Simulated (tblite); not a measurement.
# IPEA1-xTB run of C4H9NO (butyramide)

Aim: the vertical singlet–triplet gap of C4H9NO (butyramide) at IPEA1-xTB, from 2 runs. Input form: a Python script.

The calculation is run with tblite 0.8.0.

16 further runs of the same task are left out: 16 set aside as unsound or not needed.

### Step 1. The molecule

C4H9NO has 15 atoms, charge 0, and is taken as a singlet. SMILES: `CCCC(N)=O`. The coordinates come from a PBE0-D4/def2-TZVP relaxation. This is one conformer, not always the lowest.

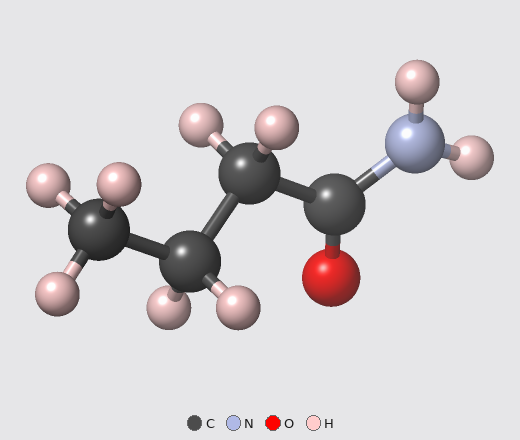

The structure, seen from a chosen angle (carbon dark grey, nitrogen light blue, oxygen red, hydrogen pink).

### Step 2. Energy and forces at IPEA1-xTB

run.py

```python
# IPEA1-xTB energy and gradient
import json
import numpy as np
from tblite.interface import Calculator

symbols = ["C", "C", "C", "C", "N", "O", "H", "H", "H", "H", "H", "H", "H", "H", "H"]
numbers = np.array([6, 6, 6, 6, 7, 8, 1, 1, 1, 1, 1, 1, 1, 1, 1])
positions = np.array([
    [-1.692570, -1.444240, -0.409880],
    [-0.238020, -1.042870, -0.245130],
    [-0.072520, 0.445540, 0.003810],
    [1.380010, 0.874860, 0.030990],
    [1.653430, 1.934920, 0.833390],
    [2.238530, 0.329720, -0.629630],
    [-2.151090, -0.927640, -1.258100],
    [-2.279980, -1.200360, 0.480260],
    [-1.789350, -2.517810, -0.585010],
    [0.339030, -1.309000, -1.133270],
    [0.212460, -1.597420, 0.584240],
    [-0.578100, 0.743700, 0.928650],
    [-0.551890, 1.010860, -0.805460],
    [0.940930, 2.397700, 1.365480],
    [2.589150, 2.302030, 0.839640],
]) / 0.529177210903  # angstrom to bohr

calculator = Calculator("IPEA1-xTB", numbers, positions, charge=0, uhf=0)
calculator.set("verbosity", 0)
calculator.set("accuracy", 0.1)
calculator.add("spin-polarization", 1.0)
result = calculator.singlepoint()

print(f"total energy: {result.get('energy') * 2625.4996:.8f} kJ/mol")
eps = np.atleast_2d(result.get("orbital-energies")) * 27.211386
occ = np.atleast_2d(result.get("orbital-occupations"))
filled = occ.sum(axis=0) if eps.shape[0] == 1 else occ[0]
homo = np.nonzero(filled > 0.5)[0].max()
print("  MO   occupation   energy/eV")
for i in range(max(0, homo - 4), min(eps.shape[1], homo + 5)):
    print(f"{i + 1:4d} {filled[i]:10.4f} {eps[0, i]:12.4f}")
mu = result.get("dipole") * 2.541746
print(f"Dipole moment: {np.linalg.norm(mu):.4f} D, components " + " ".join(f"{c:.4f}" for c in mu))
q = result.get("charges")
g = result.get("gradient")
print("atom     charge      dE/dx        dE/dy        dE/dz   (Eh/bohr)")
for i, s in enumerate(symbols):
    print(f"{s:<2}{i + 1:<3} {q[i]:9.4f} {g[i, 0]:12.7f} {g[i, 1]:12.7f} {g[i, 2]:12.7f}")
print(f"gradient norm {np.linalg.norm(g):.6f} Eh/bohr")
out = {k: np.asarray(result.get(k)).tolist() for k in ("energy", "gradient", "charges", "dipole", "orbital-energies", "orbital-occupations")}
out.update(symbols=symbols, positions=(positions * 0.529177210903).tolist())
json.dump(out, open("results.json", "w"))
```

Started as:

```sh
$ python run.py
```

Standard output:

```text
total energy: -61161.52472388 kJ/mol
  MO   occupation   energy/eV
  14     1.0000     -13.6617
  15     1.0000     -13.2330
  16     1.0000     -13.0004
  17     1.0000     -12.0524
  18     1.0000     -11.3531
  19     0.0000      -6.6041
  20     0.0000      -5.8044
  21     0.0000      -4.9592
  22     0.0000      -2.0834
Dipole moment: 4.7342 D, components -2.6263 2.8445 2.7248
atom     charge      dE/dx        dE/dy        dE/dz   (Eh/bohr)
C 1     -0.0635    0.0069577   -0.0005692    0.0012794
C 2     -0.0352   -0.0067366    0.0038587   -0.0006020
C 3     -0.0341    0.0101472   -0.0094841   -0.0025864
C 4      0.1982   -0.0050549   -0.0067038   -0.0055447
N 5     -0.2828    0.0057767    0.0133804    0.0084812
O 6     -0.3634   -0.0020768    0.0033802    0.0025323
H 7      0.0217   -0.0018849   -0.0002021   -0.0003247
H 8      0.0210   -0.0025992   -0.0004324   -0.0001381
H 9      0.0224   -0.0022397    0.0003325   -0.0001689
H 10     0.0265    0.0015388    0.0011455    0.0033289
H 11     0.0265    0.0009543   -0.0000821   -0.0018791
H 12     0.0366   -0.0018187    0.0013385    0.0008769
H 13     0.0439   -0.0012170    0.0013246   -0.0006483
H 14     0.1886    0.0026568   -0.0037556   -0.0030929
H 15     0.1933   -0.0044036   -0.0035310   -0.0015136
gradient norm 0.028771 Eh/bohr
```

Wall time 0.16 s (1 thread of Arm Neoverse V1, shared host).

### Step 3. The triplet, same level

calc.py

```python
import json
import numpy as np
from tblite.interface import Calculator

symbols = ["C", "C", "C", "C", "N", "O", "H", "H", "H", "H", "H", "H", "H", "H", "H"]
numbers = np.array([6, 6, 6, 6, 7, 8, 1, 1, 1, 1, 1, 1, 1, 1, 1])
positions = np.array([  # bohr
    [-3.198494, -2.729218, -0.774561],
    [-0.449793, -1.970739, -0.463229],
    [-0.137043, 0.841949, 0.007200],
    [2.607841, 1.653246, 0.058563],
    [3.124530, 3.656469, 1.574879],
    [4.230209, 0.623080, -1.189828],
    [-4.064971, -1.752986, -2.377464],
    [-4.308538, -2.268352, 0.907560],
    [-3.381381, -4.757971, -1.105509],
    [0.640674, -2.473651, -2.141570],
    [0.401491, -3.018686, 1.104054],
    [-1.092451, 1.405389, 1.754894],
    [-1.042921, 1.910249, -1.522099],
    [1.778100, 4.530996, 2.580383],
    [4.892784, 4.350206, 1.586690],
])

calculator = Calculator("IPEA1-xTB", numbers, positions, charge=0, uhf=2)
calculator.set("accuracy", 0.1)
calculator.add("spin-polarization", 1.0)
result = calculator.singlepoint()

print(f"total energy: {result.get('energy') * 2625.4996:.8f} kJ/mol")
eps = np.atleast_2d(result.get("orbital-energies")) * 27.211386
occ = np.atleast_2d(result.get("orbital-occupations"))
filled = occ.sum(axis=0) if eps.shape[0] == 1 else occ[0]
homo = np.nonzero(filled > 0.5)[0].max()
print("  MO   occupation   energy/eV")
for i in range(max(0, homo - 4), min(eps.shape[1], homo + 5)):
    print(f"{i + 1:4d} {filled[i]:10.4f} {eps[0, i]:12.4f}")
mu = result.get("dipole") * 2.541746
print(f"dipole: {np.linalg.norm(mu):.4f} D, components " + " ".join(f"{c:.4f}" for c in mu))
q = result.get("charges")
g = result.get("gradient")
print("atom     charge      dE/dx        dE/dy        dE/dz   (Eh/bohr)")
for i, s in enumerate(symbols):
    print(f"{s:<2}{i + 1:<3} {q[i]:9.4f} {g[i, 0]:12.7f} {g[i, 1]:12.7f} {g[i, 2]:12.7f}")
print(f"gradient norm {np.linalg.norm(g):.6f} Eh/bohr")
out = {k: np.asarray(result.get(k)).tolist() for k in ("energy", "gradient", "charges", "dipole", "orbital-energies", "orbital-occupations")}
out.update(symbols=symbols, positions=(positions * 0.529177210903).tolist())
json.dump(out, open("results.json", "w"))
```

Started as:

```sh
$ python calc.py
```

Standard output:

```text
------------------------------------------------------------
  cycle        total energy    energy error   density error
------------------------------------------------------------
      1     -22.46233681239  -2.2814207E+01   3.6988558E-01
      2     -22.37384855898   8.8488253E-02   2.9337595E-01
      3     -22.79694613467  -4.2309758E-01   1.9098791E-01
      4     -22.71769027353   7.9255861E-02   1.4859074E-01
      5     -23.05453645727  -3.3684618E-01   6.7955340E-02
      6     -23.09879451166  -4.4258054E-02   3.6438537E-02
      7     -23.05240035514   4.6394157E-02   7.9352249E-02
      8     -23.07104471835  -1.8644363E-02   6.4840465E-02
      9     -23.10287814586  -3.1833428E-02   8.3228622E-03
     10     -23.09924147977   3.6366661E-03   2.5956074E-02
     11     -23.10302713143  -3.7856517E-03   1.1821321E-02
     12     -23.10246087118   5.6626025E-04   1.4614549E-02
     13     -23.10377793183  -1.3170606E-03   6.0648958E-03
     14     -23.10402788240  -2.4995058E-04   1.1574566E-03
     15     -23.10403491485  -7.0324434E-06   4.6124410E-04
     16     -23.10403668153  -1.7666826E-06   5.1791419E-05
     17     -23.10403664071   4.0820439E-08   9.5077886E-05
     18     -23.10403670723  -6.6520208E-08   2.0570107E-05
     19     -23.10403670874  -1.5111183E-09   1.3421953E-05
     20     -23.10403670979  -1.0455423E-09   3.9091728E-06
     21     -23.10403670990  -1.1127810E-10   4.7816993E-07
------------------------------------------------------------

 total:                                   0.021 sec
total energy: -60659.63914022 kJ/mol
  MO   occupation   energy/eV
  15     1.0000     -13.5384
  16     1.0000     -13.3041
  17     1.0000     -13.0621
  18     1.0000     -12.5945
  19     1.0000      -6.8028
  20     0.0000      -5.8620
  21     0.0000      -5.6426
  22     0.0000      -3.2475
  23     0.0000       3.2687
dipole: 3.2854 D, components -2.6450 1.2632 1.4839
atom     charge      dE/dx        dE/dy        dE/dz   (Eh/bohr)
C 1     -0.0647    0.0073990   -0.0026211    0.0007421
C 2     -0.0291   -0.0089786    0.0053359   -0.0001486
C 3     -0.0178    0.0137940   -0.0062656    0.0013942
C 4      0.1916   -0.0196218   -0.0166494   -0.0140902
N 5     -0.2406    0.0052066    0.0260436    0.0158374
O 6     -0.2494    0.0140946   -0.0025327   -0.0046837
H 7      0.0197   -0.0021273    0.0001865   -0.0004752
H 8      0.0210   -0.0025817    0.0000127    0.0001393
H 9      0.0141   -0.0031445   -0.0010691   -0.0005214
H 10     0.0397    0.0021755    0.0018921    0.0034206
H 11     0.0406    0.0016634    0.0004007   -0.0013113
H 12     0.0404   -0.0066080    0.0005289    0.0025188
H 13     0.0525   -0.0040578    0.0012796   -0.0018483
H 14     0.0985    0.0014970   -0.0031005   -0.0009845
H 15     0.0835    0.0012896   -0.0034416    0.0000106
gradient norm 0.050915 Eh/bohr
```

Run time: 0.16 s. Hardware: 1 thread of Arm Neoverse V1, shared host.

### Step 4. What came out

Level: IPEA1-xTB.

```
                                        quantity         value
                           singlet: total energy  -23.29519 Eh
                          singlet: dipole moment        4.73 D
                            singlet: HOMO energy     -11.35 eV
                            singlet: LUMO energy      -6.60 eV
                          singlet: HOMO–LUMO gap       4.75 eV
               singlet: largest force on an atom    0.867 eV/Å
                           triplet: total energy  -23.10404 Eh
                          triplet: dipole moment        3.29 D
  triplet: HOMO energy (as the program lists it)      -6.80 eV
  triplet: LUMO energy (as the program lists it)      -5.86 eV
               triplet: largest force on an atom    1.590 eV/Å
vertical energy of the triplet above the singlet      5.202 eV
```

What this shows: At this shape the triplet lies 5.20 eV (120 kcal/mol) above the singlet. The largest force (singlet) is 0.87 eV/Å: the shape isn't a stationary point for this species at this level. Mulliken charges (singlet) run from -0.36 on O6 to +0.20 on C4.
